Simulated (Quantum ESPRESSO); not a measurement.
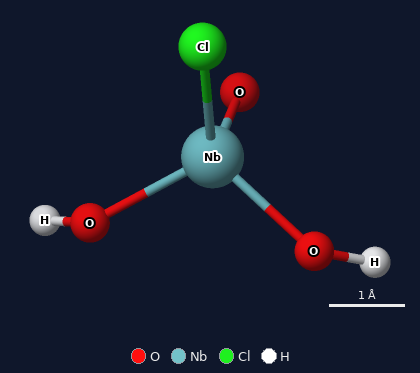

*The structure (ball-and-stick view of the molecule without its box, seen at a tilt).*

Bond lengths as drawn: Cl–Nb 2.31 Å, H–O 0.96 Å and Nb–O 1.69 to 1.89 Å.

NbH2ClO3: fields calculation

The run: fields calculation of NbH2ClO3 (7 atoms in the cell). Method and program: Kohn-Sham DFT of a periodic cell, PBE, PseudoDojo 0.4.1 SR PBE standard, no spin polarisation (Quantum ESPRESSO 7.5).

## Input file
```
&CONTROL
  calculation = 'scf'
  prefix = 'pwscf'
  outdir = './tmp'
  pseudo_dir = './pseudo'
  tprnfor = .true.
  disk_io = 'low'
/
&SYSTEM
  ibrav = 0
  celldm(1) = 8
  nat = 7
  ntyp = 4
  ecutwfc = 84
  nbnd = 28
  occupations = 'smearing'
  smearing = 'fd'
  degauss = 0.00367493
/
&ELECTRONS
  conv_thr = 1.4d-09
  electron_maxstep = 120
  mixing_beta = 0.5
/
ATOMIC_SPECIES
O     15.9990 O.upf
Nb    92.9064 Nb.upf
Cl    35.4500 Cl.upf
H      1.0080 H.upf
CELL_PARAMETERS alat
  2.8345891869387   0.0000000000000   0.0000000000000
  0.0000000000000   3.0708049525169   0.0000000000000
  0.0000000000000   0.0000000000000   3.3070207180951
ATOMIC_POSITIONS crystal
O      0.4076375000    0.3778807700    0.5325000000
Nb     0.4880041700    0.4844115400    0.5269785700
O      0.6069125000    0.4692115400    0.6139214300
O      0.5443625000    0.4966807700    0.4017500000
Cl     0.3801791700    0.6253500000    0.5660714300
H      0.6219875000    0.4149346200    0.6584642900
H      0.5300291700    0.4553192300    0.3463928600
K_POINTS gamma
```

## File pp_density.in
```
&INPUTPP
  prefix = 'pwscf'
  outdir = './tmp'
  filplot = 'density.dat'
  plot_num = 0
/
&PLOT
  nfile = 1
  filepp(1) = 'density.dat'
  iflag = 3
  output_format = 6
  fileout = 'density.cube'
/
```

## File pp_potential.in
```
&INPUTPP
  prefix = 'pwscf'
  outdir = './tmp'
  filplot = 'potential.dat'
  plot_num = 11
/
&PLOT
  nfile = 1
  filepp(1) = 'potential.dat'
  iflag = 3
  output_format = 6
  fileout = 'potential.cube'
/
```

## File pp_elf.in
```
&INPUTPP
  prefix = 'pwscf'
  outdir = './tmp'
  filplot = 'elf.dat'
  plot_num = 8
/
&PLOT
  nfile = 1
  filepp(1) = 'elf.dat'
  iflag = 3
  output_format = 6
  fileout = 'elf.cube'
/
```

## File pp_potential_ks.in
```
&INPUTPP
  prefix = 'pwscf'
  outdir = './tmp'
  filplot = 'potential_ks.dat'
  plot_num = 1
/
&PLOT
  nfile = 1
  filepp(1) = 'potential_ks.dat'
  iflag = 3
  output_format = 6
  fileout = 'potential_ks.cube'
/
```

Launch command:
```bash
OMP_NUM_THREADS=1 pw.x -in pw.in > pw.out
OMP_NUM_THREADS=1 pp.x -in pp_density.in > pp_density.out
OMP_NUM_THREADS=1 pp.x -in pp_potential.in > pp_potential.out
OMP_NUM_THREADS=1 pp.x -in pp_elf.in > pp_elf.out
OMP_NUM_THREADS=1 pp.x -in pp_potential_ks.in > pp_potential_ks.out
```

## The program's output
```
This program is part of the open-source Quantum ESPRESSO suite
     for quantum simulation of materials; please cite
         "P. Giannozzi et al., J. Phys.:Condens. Matter 21 395502 (2009);
         "P. Giannozzi et al., J. Phys.:Condens. Matter 29 465901 (2017);
         "P. Giannozzi et al., J. Chem. Phys. 152 154105 (2020);
          URL
     in publications or presentations arising from this work. More details at

     gamma-point specific algorithms are used

     G-vector sticks info
     --------------------
     sticks:   dense  smooth     PW     G-vecs:    dense   smooth      PW
     Sum       14899   14899   3725              1532933  1532933  191625

     Using Slab Decomposition

     bravais-lattice index     =            0
     lattice parameter (alat)  =       8.0000  a.u.
     unit-cell volume          =   14738.3625 (a.u.)^3
     number of atoms/cell      =            7
     number of atomic types    =            4
     number of electrons       =        40.00
     number of Kohn-Sham states=           28
     kinetic-energy cutoff     =      84.0000  Ry
     charge density cutoff     =     336.0000  Ry
     scf convergence threshold =      1.4E-09
     mixing beta               =       0.5000
     number of iterations used =            8  plain     mixing
     Exchange-correlation= PBE
                           (   1   4   3   4   0   0   0)

     celldm(1)=   8.000000  celldm(2)=   0.000000  celldm(3)=   0.000000
     celldm(4)=   0.000000  celldm(5)=   0.000000  celldm(6)=   0.000000

     crystal axes: (cart. coord. in units of alat)
               a(1) = (   2.834589   0.000000   0.000000 )
               a(2) = (   0.000000   3.070805   0.000000 )
               a(3) = (   0.000000   0.000000   3.307021 )

     reciprocal axes: (cart. coord. in units 2 pi/alat)
               b(1) = (  0.352785  0.000000  0.000000 )
               b(2) = (  0.000000  0.325648  0.000000 )
               b(3) = (  0.000000  0.000000  0.302387 )

     PseudoPot. # 1 for O  read from file:
     O.upf
     Pseudo is Norm-conserving + core correction, Zval =  6.0
     Generated using ONCVPSP code by D. R. Hamann
     Using radial grid of  936 points,  5 beta functions with:
                l(1) =   0
                l(2) =   0
                l(3) =   1
                l(4) =   1
                l(5) =   2

     PseudoPot. # 2 for Nb read from file:
     Nb.upf
     Pseudo is Norm-conserving + core correction, Zval = 13.0
     Generated using ONCVPSP code by D. R. Hamann
     Using radial grid of 1680 points,  6 beta functions with:
                l(1) =   0
                l(2) =   0
                l(3) =   1
                l(4) =   1
                l(5) =   2
                l(6) =   2

     PseudoPot. # 3 for Cl read from file:
     Cl.upf
     Pseudo is Norm-conserving + core correction, Zval =  7.0
     Generated using ONCVPSP code by D. R. Hamann
     Using radial grid of 1028 points,  6 beta functions with:
                l(1) =   0
                l(2) =   0
                l(3) =   1
                l(4) =   1
                l(5) =   2
                l(6) =   2

     PseudoPot. # 4 for H  read from file:
     H.upf
     Pseudo is Norm-conserving, Zval =  1.0
     Generated using ONCVPSP code by D. R. Hamann
     Using radial grid of 1166 points,  3 beta functions with:
                l(1) =   0
                l(2) =   0
                l(3) =   1

     atomic species   valence    mass     pseudopotential
     O                 6.00    15.99900     O ( 1.00)
     Nb               13.00    92.90640     Nb( 1.00)
     Cl                7.00    35.45000     Cl( 1.00)
     H                 1.00     1.00800     H ( 1.00)

     No symmetry found

   Cartesian axes

     site n.     atom                  positions (alat units)
         1        O      tau(   1) = (   1.1554848   1.1603981   1.7609885  )
         2        Nb     tau(   2) = (   1.3832913   1.4875334   1.7427290  )
         3        O      tau(   3) = (   1.7203476   1.4408571   2.0302509  )
         4        O      tau(   4) = (   1.5430441   1.5252098   1.3285956  )
         5        Cl     tau(   5) = (   1.0776518   1.9203279   1.8720099  )
         6        H      tau(   6) = (   1.7630790   1.2741833   2.1775550  )
         7        H      tau(   7) = (   1.5024150   1.3981965   1.1455284  )

     number of k points=     1  Fermi-Dirac smearing, width (Ry)=  0.0037
                       cart. coord. in units 2pi/alat
        k(    1) = (   0.0000000   0.0000000   0.0000000), wk =   2.0000000

     Dense  grid:   766467 G-vectors     FFT dimensions: ( 135, 144, 160)

     Initial potential from superposition of free atoms

     starting charge      39.9976, renormalised to      40.0000

     negative rho (up, down):  7.755E-05 0.000E+00
     Starting wfcs are   28 randomized atomic wfcs

     Self-consistent Calculation

     iteration #  1     ecut=    84.00 Ry     beta= 0.50
     Davidson diagonalization with overlap
     ethr =  1.00E-02,  avg # of iterations =  5.0

     negative rho (up, down):  9.032E-06 0.000E+00

     total energy              =    -258.28153198 Ry
     estimated scf accuracy    <       2.47803056 Ry

     iteration #  2     ecut=    84.00 Ry     beta= 0.50
     Davidson diagonalization with overlap
     ethr =  6.20E-03,  avg # of iterations =  2.0

     negative rho (up, down):  5.262E-06 0.000E+00

     total energy              =    -258.24121200 Ry
     estimated scf accuracy    <       5.09754732 Ry

     iteration #  3     ecut=    84.00 Ry     beta= 0.50
     Davidson diagonalization with overlap
     ethr =  6.20E-03,  avg # of iterations =  2.0

     negative rho (up, down):  2.454E-06 0.000E+00

     total energy              =    -259.22853993 Ry
     estimated scf accuracy    <       0.38679285 Ry

     iteration #  4     ecut=    84.00 Ry     beta= 0.50
     Davidson diagonalization with overlap
     ethr =  9.67E-04,  avg # of iterations =  1.0

     negative rho (up, down):  3.578E-07 0.000E+00

     total energy              =    -259.23814667 Ry
     estimated scf accuracy    <       0.07537505 Ry

     iteration #  5     ecut=    84.00 Ry     beta= 0.50
     Davidson diagonalization with overlap
     ethr =  1.88E-04,  avg # of iterations =  5.0

     total energy              =    -259.24787604 Ry
     estimated scf accuracy    <       0.00242887 Ry

     iteration #  6     ecut=    84.00 Ry     beta= 0.50
     Davidson diagonalization with overlap
     ethr =  6.07E-06,  avg # of iterations = 19.0

     total energy              =    -259.24807652 Ry
     estimated scf accuracy    <       0.00166008 Ry

     iteration #  7     ecut=    84.00 Ry     beta= 0.50
     Davidson diagonalization with overlap
     ethr =  4.15E-06,  avg # of iterations =  2.0

     total energy              =    -259.24834815 Ry
     estimated scf accuracy    <       0.00003123 Ry

     iteration #  8     ecut=    84.00 Ry     beta= 0.50
     Davidson diagonalization with overlap
     ethr =  7.81E-08,  avg # of iterations =  2.0

     total energy              =    -259.24835044 Ry
     estimated scf accuracy    <       0.00001456 Ry

     iteration #  9     ecut=    84.00 Ry     beta= 0.50
     Davidson diagonalization with overlap
     ethr =  3.64E-08,  avg # of iterations =  2.0

     total energy              =    -259.24835257 Ry
     estimated scf accuracy    <       0.00000028 Ry

     iteration # 10     ecut=    84.00 Ry     beta= 0.50
     Davidson diagonalization with overlap
     ethr =  7.00E-10,  avg # of iterations =  3.0

     total energy              =    -259.24835266 Ry
     estimated scf accuracy    <       0.00000007 Ry

     iteration # 11     ecut=    84.00 Ry     beta= 0.50
     Davidson diagonalization with overlap
     ethr =  1.82E-10,  avg # of iterations =  2.0

     total energy              =    -259.24835267 Ry
     estimated scf accuracy    <       0.00000002 Ry

     iteration # 12     ecut=    84.00 Ry     beta= 0.50
     Davidson diagonalization with overlap
     ethr =  5.70E-11,  avg # of iterations =  1.0

     total energy              =    -259.24835267 Ry
     estimated scf accuracy    <          2.8E-09 Ry

     iteration # 13     ecut=    84.00 Ry     beta= 0.50
     Davidson diagonalization with overlap
     ethr =  6.92E-12,  avg # of iterations =  2.0

     End of self-consistent calculation

          k = 0.0000 0.0000 0.0000 ( 95813 PWs)   bands (ev):

   -60.6000 -37.3286 -36.9289 -36.7538 -24.5797 -24.4041 -21.7764 -19.6229
   -12.7360 -12.5032  -9.4596  -9.1846  -9.1503  -8.9858  -8.1227  -8.0861
    -7.9245  -7.8265  -7.4897  -7.2887  -2.1278  -1.9723  -1.2051  -0.9207
    -0.8088   0.0820   0.1207   0.4749

     the Fermi energy is    -4.8446 ev

!    total energy              =    -259.24835267 Ry
     estimated scf accuracy    <          1.3E-10 Ry
     smearing contrib. (-TS)   =       0.00000000 Ry
     internal energy E=F+TS    =    -259.24835267 Ry

     The total energy is F=E-TS. E is the sum of the following terms:
     one-electron contribution =    -620.95449032 Ry
     hartree contribution      =     311.81577215 Ry
     xc contribution           =     -61.37807901 Ry
     ewald contribution        =     111.26844451 Ry

     convergence has been achieved in  13 iterations

     Forces acting on atoms (cartesian axes, Ry/au):

     atom    1 type  1   force =    -0.02206619   -0.03097444    0.00182992
     atom    2 type  2   force =     0.00345211    0.02141672    0.00192140
     atom    3 type  1   force =     0.01489139    0.00636457    0.00686710
     atom    4 type  1   force =     0.01049133    0.00858529   -0.01169676
     atom    5 type  3   force =    -0.00647468    0.00912790    0.00278936
     atom    6 type  4   force =     0.00184908   -0.00815589    0.00667936
     atom    7 type  4   force =    -0.00214304   -0.00636414   -0.00839038

     Total force =     0.054010     Total SCF correction =     0.000032

=------------------------------------------------------------------------------=
   JOB DONE.
=------------------------------------------------------------------------------=
```

## File pp_density.out
```
This program is part of the open-source Quantum ESPRESSO suite
     for quantum simulation of materials; please cite
         "P. Giannozzi et al., J. Phys.:Condens. Matter 21 395502 (2009);
         "P. Giannozzi et al., J. Phys.:Condens. Matter 29 465901 (2017);
         "P. Giannozzi et al., J. Chem. Phys. 152 154105 (2020);
          URL
     in publications or presentations arising from this work. More details at

     ./tmp/pwscf.save/

     IMPORTANT: XC functional enforced from input :
     Exchange-correlation= PBE
                           (   1   4   3   4   0   0   0)
     Any further DFT definition will be discarded
     Please, verify this is what you really want

     G-vector sticks info
     --------------------
     sticks:   dense  smooth     PW     G-vecs:    dense   smooth      PW
     Sum       14899   14899   3725              1532933  1532933  191625

     Using Slab Decomposition

     Calling punch_plot, plot_num =   0
     Writing data to file  density.dat
     Reading data from file  density.dat

     Writing data to be plotted to file density.cube
     Plot Type: 3D                     Output format: Gaussian cube

=------------------------------------------------------------------------------=
   JOB DONE.
=------------------------------------------------------------------------------=
```

## File pp_potential.out
```
This program is part of the open-source Quantum ESPRESSO suite
     for quantum simulation of materials; please cite
         "P. Giannozzi et al., J. Phys.:Condens. Matter 21 395502 (2009);
         "P. Giannozzi et al., J. Phys.:Condens. Matter 29 465901 (2017);
         "P. Giannozzi et al., J. Chem. Phys. 152 154105 (2020);
          URL
     in publications or presentations arising from this work. More details at

     ./tmp/pwscf.save/

     IMPORTANT: XC functional enforced from input :
     Exchange-correlation= PBE
                           (   1   4   3   4   0   0   0)
     Any further DFT definition will be discarded
     Please, verify this is what you really want

     G-vector sticks info
     --------------------
     sticks:   dense  smooth     PW     G-vecs:    dense   smooth      PW
     Sum       14899   14899   3725              1532933  1532933  191625

     Using Slab Decomposition

     Calling punch_plot, plot_num =  11
     Writing data to file  potential.dat
     Reading data from file  potential.dat

     Writing data to be plotted to file potential.cube
     Plot Type: 3D                     Output format: Gaussian cube

=------------------------------------------------------------------------------=
   JOB DONE.
=------------------------------------------------------------------------------=
```

## File pp_elf.out
```
This program is part of the open-source Quantum ESPRESSO suite
     for quantum simulation of materials; please cite
         "P. Giannozzi et al., J. Phys.:Condens. Matter 21 395502 (2009);
         "P. Giannozzi et al., J. Phys.:Condens. Matter 29 465901 (2017);
         "P. Giannozzi et al., J. Chem. Phys. 152 154105 (2020);
          URL
     in publications or presentations arising from this work. More details at

     ./tmp/pwscf.save/

     IMPORTANT: XC functional enforced from input :
     Exchange-correlation= PBE
                           (   1   4   3   4   0   0   0)
     Any further DFT definition will be discarded
     Please, verify this is what you really want

     G-vector sticks info
     --------------------
     sticks:   dense  smooth     PW     G-vecs:    dense   smooth      PW
     Sum       14899   14899   3725              1532933  1532933  191625

     Using Slab Decomposition

     Calling punch_plot, plot_num =   8
     Message from routine do_elf_kin:
     elf/kin + US not fully implemented
     Writing data to file  elf.dat
     Reading data from file  elf.dat

     Writing data to be plotted to file elf.cube
     Plot Type: 3D                     Output format: Gaussian cube

=------------------------------------------------------------------------------=
   JOB DONE.
=------------------------------------------------------------------------------=
```

## File pp_potential_ks.out
```
This program is part of the open-source Quantum ESPRESSO suite
     for quantum simulation of materials; please cite
         "P. Giannozzi et al., J. Phys.:Condens. Matter 21 395502 (2009);
         "P. Giannozzi et al., J. Phys.:Condens. Matter 29 465901 (2017);
         "P. Giannozzi et al., J. Chem. Phys. 152 154105 (2020);
          URL
     in publications or presentations arising from this work. More details at

     ./tmp/pwscf.save/

     IMPORTANT: XC functional enforced from input :
     Exchange-correlation= PBE
                           (   1   4   3   4   0   0   0)
     Any further DFT definition will be discarded
     Please, verify this is what you really want

     G-vector sticks info
     --------------------
     sticks:   dense  smooth     PW     G-vecs:    dense   smooth      PW
     Sum       14899   14899   3725              1532933  1532933  191625

     Using Slab Decomposition

     Calling punch_plot, plot_num =   1
     Writing data to file  potential_ks.dat
     Reading data from file  potential_ks.dat

     Writing data to be plotted to file potential_ks.cube
     Plot Type: 3D                     Output format: Gaussian cube

=------------------------------------------------------------------------------=
   JOB DONE.
=------------------------------------------------------------------------------=
```

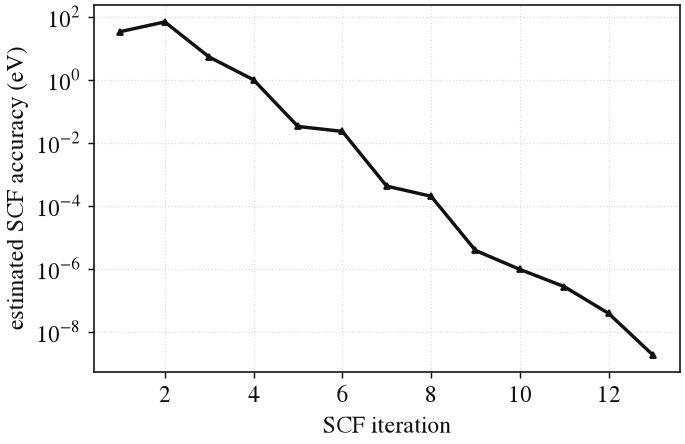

*Convergence of the self-consistent field: estimated SCF accuracy against the iteration.*

The field takes 13 iterations in all.

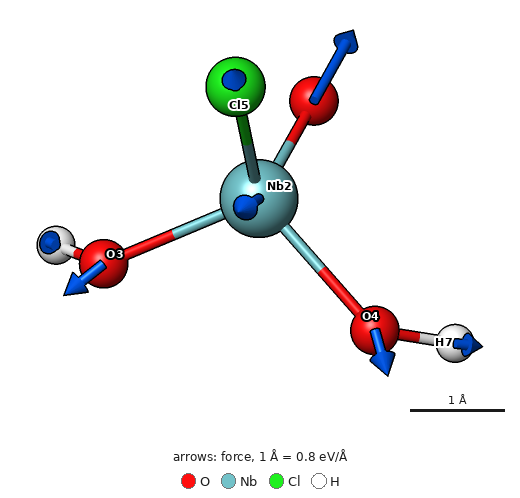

*Forces on the atoms as blue arrows (ball-and-stick view of the molecule without its box, seen at a tilt; atoms are numbered from 1 in the order of the input).*

The largest act on O1 (0.98 eV/Å); Nb2 (0.56 eV/Å); O4 (0.46 eV/Å); O3 (0.45 eV/Å), among others. The geometry is not a stationary point of this energy.

## Results in brief

- outcome: converged
- electrons treated: 40
- free energy: −3527.2535 eV
- Fermi energy of the self-consistent step: −4.845 eV
- gap on the k-point mesh: 5.16 eV
- dipole moment: 2.36 Debye
- largest force (length of the vector): 0.979 eV/Å
- hardware: 1 thread of Intel Xeon @ 2.50GHz (Skylake/Cascade Lake), 189 GiB of memory available, shared host
- wall time: 6.2 min
- peak memory: 1.1 GiB

## Notes

Notes on the run: negative rho.
